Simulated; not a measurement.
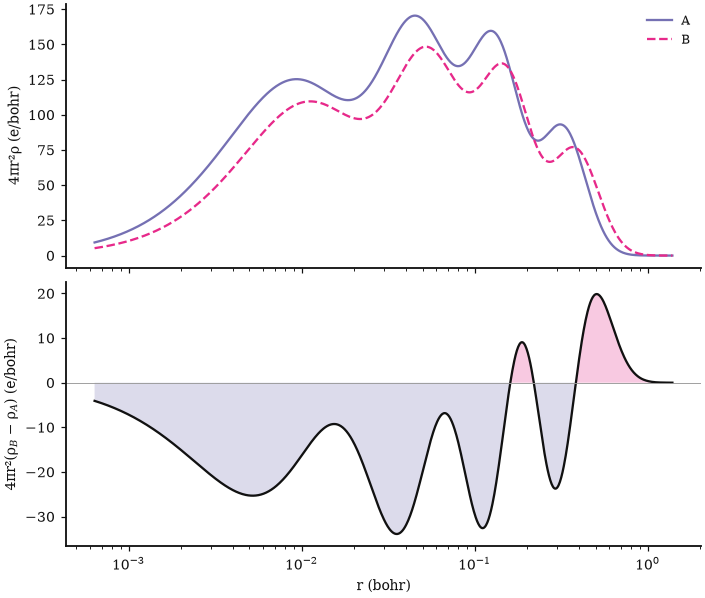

Two nuclei with the same 52 electrons, [Kr] 4d10 4f6 (high spin), were computed: Au²⁷⁺; Ra³⁶⁺. Theory: scalar-relativistic Kohn-Sham, PBE, spin-polarised, spherical densities, finite nucleus (computed with the in-house radial solver).

The plot shows both radial densities and the radial density of run B less that of run A; on the logarithmic r axis, areas aren't charges.

> Assign A and B and describe the change of the density.

A is Ra³⁶⁺; B is Au²⁷⁺. B holds 5.6 electrons more than A where the difference is positive (most at r = 0.51 bohr) and 5.6 electrons fewer where it is negative (most at r = 0.035 bohr), with no net change. The larger nuclear charge draws every shell in.

Timing: two timed runs behind this took 0.19 s of wall time each, on one thread of Arm Neoverse V2. The hosts were shared, so the times are rough.
